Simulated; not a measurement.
# GaSb monolayer: energy less the reference against strain, fitted and tested on a withheld row

System: GaSb monolayer, 1 Ga and 1 Sb in the cell. From the study “GaSb monolayer: modes against uniaxial strain along a, the zigzag direction, with the width clamped”.

Method: DFT LDA, scalar-relativistic, plane waves, PAW; PAW set soft_1. Settings shared by all rows: cutoff 420 eV, 9×9×1 k-mesh. The width is clamped, so the contraction across the strain that a free sheet shows is left out. Spin-orbit coupling is left out, which can matter for the heavy elements here. The starting cell was built on a prototype and not taken from a measurement. The PAW files were made for PBE; the program adapts parts of them to the functional of the run, but their partial waves stay those of PBE, an approximation that was not tested in this session. Only the zone centre was solved, so an instability at another wavevector cannot show here.

Energies are extrapolated to zero smearing, and E0 is that at rest; the cell is clamped and the atoms are relaxed.

Results; the value marked ? is withheld:

| strain (%) | energy less the reference (meV/atom) |
| --- | --- |
| -3 | 10.04 |
| -2 | 4.40 |
| -1 | ? |
| 0 | 0.00 |
| 1 | 1.05 |
| 2 | 4.15 |
| 3 | 9.17 |
| 4 | 16.03 |
| 5 | 24.61 |

Choose a law, fit it, and give the withheld energy less the reference (strain = -1 %).

**Law.** Counted from rest, the energy starts with the square of the strain, and a cubic term holds the first anharmonic part. In symbols, E = c2 x² + c3 x³, x in %, with energy less the reference in meV/atom.

**Fit.** Least squares on 7 rows gives c2 = 1.067 and c3 = -0.016446.

| strain (%) | computed | fit | computed − fit |
| --- | --- | --- | --- |
| -3 | 10.04 | 10.047 | -0.007 |
| -2 | 4.40 | 4.400 | 0.000 |
| 1 | 1.05 | 1.051 | -0.001 |
| 2 | 4.15 | 4.136 | 0.014 |
| 3 | 9.17 | 9.159 | 0.011 |
| 4 | 16.03 | 16.019 | 0.011 |
| 5 | 24.61 | 24.619 | -0.009 |

The cubic term is negative, so stretching costs less than compression of the same size.

**Prediction.** At strain = -1 % the law predicts 1.083 meV/atom. The computed value is 1.08 meV/atom, within one unit of its last digit of the prediction. The row lies between fitted rows, so this is an interpolation. The miss is of the size of the rounding of the printed values.

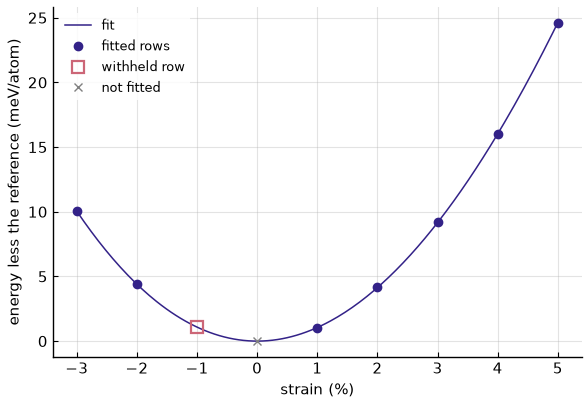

The rows, the fitted law and the withheld row.

Wall times in the study that this comes from, which may hold more runs than are used here (LDA, GaSb, 2 atoms, k-mesh 9×9×1, cutoff 420 eV), all on 4 threads of Arm Neoverse V1, shared host:

| run | runs | wall time |
| --- | --- | --- |
| cell relaxation | 2 | 11 to 19 s each |
| DFPT phonons | 9 | 26 to 39 s each |
| relaxation of atoms | 8 | 19 to 21 s each |

[Hosts, paths, dates, database ids (printed as entryN), source tags and the programs' standing remarks are cut or masked in the printed files.]
